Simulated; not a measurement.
A series of calculations on ZrN4H9F

**1. Relaxation**

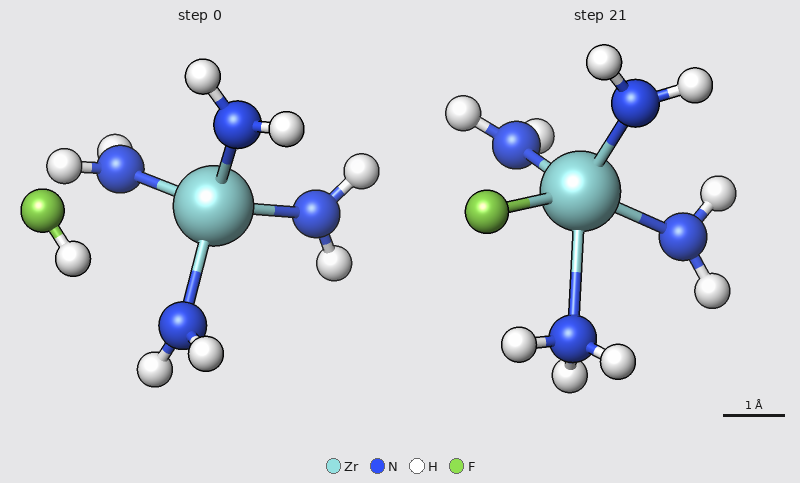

The structure of ZrN$_{4}$H$_{9}$F before (left) and after (right) a relaxation, at one scale.

A ball-and-stick model, seen at a tilt.

The run was meant to prepare an end point of a later path (reaction) calculation, from a guessed geometry; whether the relaxed structure still is that end point isn't judged here.

Method: RKS PBE/def2-SVP. Set-up: no spin polarisation; force threshold 0.03 eV/Å; at most 50 steps.

### Describe what moved and what it gained.

An H atom moves most after the best rigid fit: 1.62 Å. By element the largest moves are H 1.62 Å, N 0.84 Å, F 0.73 Å, Zr 0.67 Å. Some distances before and after: F–H 0.942 → 2.271 Å, H–N 2.244 → 1.030 Å, F–Zr 3.178 → 1.982 Å, N–Zr 2.179 → 2.474 Å. New bonds form, among them: F–Zr (3.18 → 1.98 Å), H–N (2.24 → 1.03 Å). Bonds break, among them: F–H (0.94 → 2.27 Å). Among the angles between lasting bonds that change: N–Zr–N 109.3° → 76.5°, N–Zr–N 112.4° → 128.1°, Zr–N–H 126.1° → 139.4°. Among other motions, groups turn about N–Zr by about 35°. Over 19 accepted moves (21 points after the start) the energy falls by 152.8 kJ/mol. Largest force component: 0.98 eV/Å at the start, 0.03 eV/Å at the end. The line search rejected the trial steps at points 10, 18 of the run, counted from 0.

Limits of the set-up: the start holds two separate molecules, 2.2 Å apart at their closest, whose relative position is a soft coordinate and is computed without a dispersion correction.

**2. Relaxation**

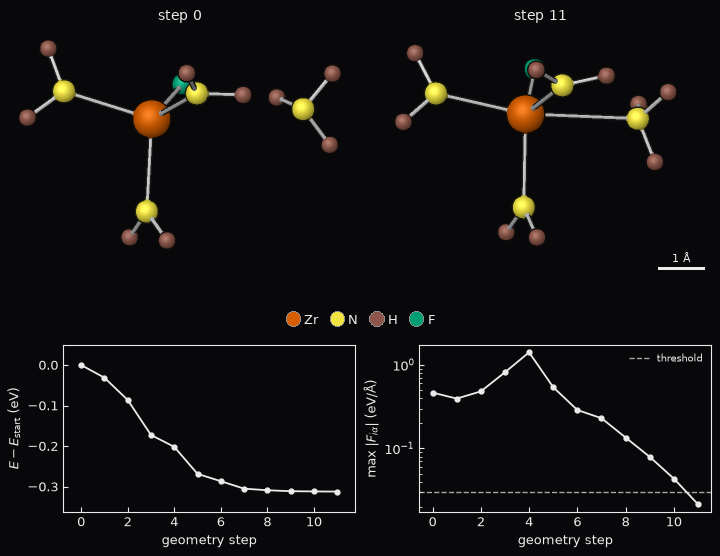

First and last geometry of a relaxation of ZrN$_{4}$H$_{9}$F, with the history of the run. A ball-and-stick model, seen at a tilt.

The run was meant to prepare an end point of a later path (reaction) calculation, from a guessed geometry; whether the relaxed structure still is that end point isn't judged here.

Computed with an electronic-structure code, RKS PBE/def2-SVP. Set-up: no spin polarisation; force threshold 0.03 eV/Å; at most 50 steps.

Read the history and describe the run.

It converged. After 11 geometry steps the energy has fallen by 0.312 eV. Largest force component: 0.47 eV/Å at the start, 0.021 eV/Å at the end. The largest move after the best rigid fit is that of an H atom, 0.89 Å. By element the largest moves are H 0.89 Å, N 0.60 Å, F 0.39 Å, Zr 0.34 Å. Some distances before and after: H–Zr 4.074 → 3.102 Å, H–Zr 4.143 → 3.189 Å, N–Zr 3.405 → 2.550 Å, H–Zr 3.143 → 2.948 Å. New bonds form, among them: N–Zr (3.41 → 2.55 Å). Among the angles between lasting bonds that change: Zr–N–H 111.9° → 128.7°, Zr–N–H 137.4° → 122.8°, N–Zr–F 108.0° → 98.0°.

| step | E − E(0), eV | largest force component, eV/Å |
| --- | --- | --- |
| 0 | 0.0000 | 0.4658 |
| 1 | -0.0313 | 0.3947 |
| 2 | -0.0862 | 0.4811 |
| 3 | -0.1725 | 0.8144 |
| 4 | -0.2018 | 1.4116 |
| 5 | -0.2685 | 0.5405 |
| 6 | -0.2866 | 0.2883 |
| 7 | -0.3050 | 0.2299 |
| 8 | -0.3090 | 0.1352 |
| 9 | -0.3113 | 0.0793 |
| 10 | -0.3119 | 0.0435 |
| 11 | -0.3122 | 0.0215 |

**3. Path**

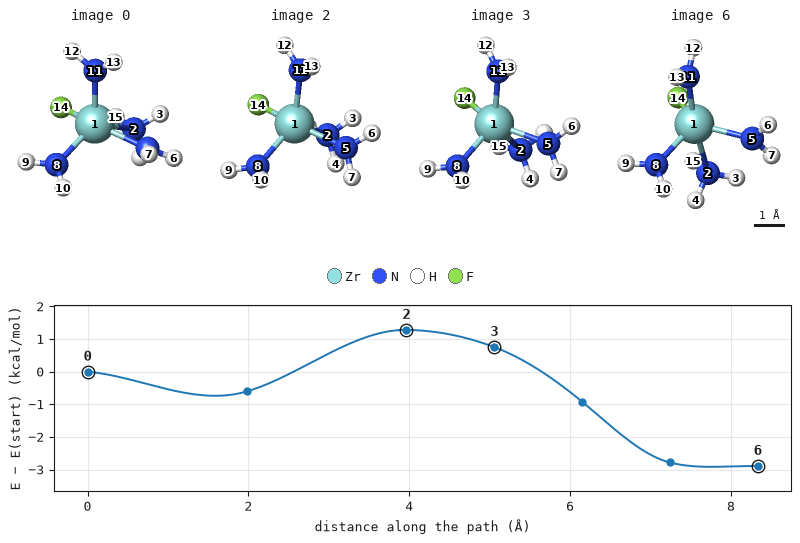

NEB run on ZrN4H9F. Images are numbered from 0 (start) to 6 (end). The picture is a ball-and-stick view, seen from a free direction.

All numbers below come from RKS PBE/def2-SVP. Run with 5 movable images; climbing image; force threshold 0.03 eV/Å; iteration limit 60; starting path through a guess of the saddle point.

**Describe the mechanism and the energy profile.**

No bond forms or breaks between the ends. Bond angles that change up to the highest image, for instance: Zr1–N5–H6 139.4° → 126.9°, Zr1–N5–H7 114.6° → 126.0°. Relative to the start the highest point is image 2 at +1.28 kcal/mol and the end lies at −2.89 kcal/mol, but the profile dips to −0.60 kcal/mol at image 1 on the way, so there is an intermediate minimum on the way. The band converged in 34 iterations. The largest component of the band force went from 51 to 0.024 eV/Å. The climbing image converged on the top of the path. Its vibrational analysis gives one imaginary mode (39i cm⁻¹), as a transition state must have.

Wall times: PBE/def2-SVP relaxation (2 runs, 15 atoms), 25 to 45 s each; PBE/def2-SVP vibrational analysis, 1.7 min; PBE/def2-SVP path search (15 atoms), 5.4 min. They ran on 4 threads of Arm Neoverse V2. Launch command: `dft run input.yaml --threads 4 --pin off --max-ram 5120MiB --backend cpu --events-out ev --progress --plain --runs-dir out`. Each time covers all that its run computed. The hosts were shared, so the times are rough. The program was a development build.
